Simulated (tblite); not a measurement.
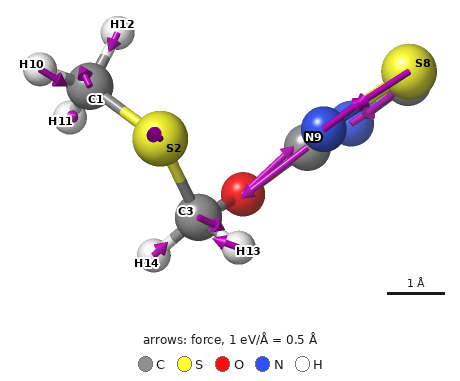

Starting geometry of C$_{4}$H$_{5}$N$_{2}$OS$_{2}$ (multiplicity 2) with the computed forces as purple arrows. The picture is a ball-and-stick view, seen face on.

Level of theory: tblite, GFN2-xTB geometry optimisation, gas phase. 

**Is this structure relaxed? If not, where do the atoms go?**

It isn't relaxed: the largest force vector, on a C atom, is 2.99 eV/Å. The final displacements have little in common with the starting forces (cosine between the two patterns 0.16). The atom that moves furthest after the best rigid fit is an H atom (0.99 Å). By element the largest moves are H 0.99 Å, S 0.59 Å, N 0.50 Å, O 0.46 Å, C 0.21 Å. Near-neighbour distances that change, for instance: N–S 1.823 → 1.652 Å, C–O 1.443 → 1.330 Å, C–S 1.657 → 1.713 Å, C–N 1.313 → 1.268 Å. Among the angles between lasting bonds that change: C–S–C 111.8° → 98.2°, O–C–H 104.8° → 111.9°, S–C–H 111.6° → 107.0°. Among other motions, torsion angles change about C–S by about 50°. Over 104 geometry steps the energy falls by 0.861 eV.

The GFN2-xTB geometry optimisation behind this (14 atoms in its input) needed 0.88 s on one thread of Arm Neoverse V1, with a peak memory of 0.18 GiB. The host was shared, so the time is rough.
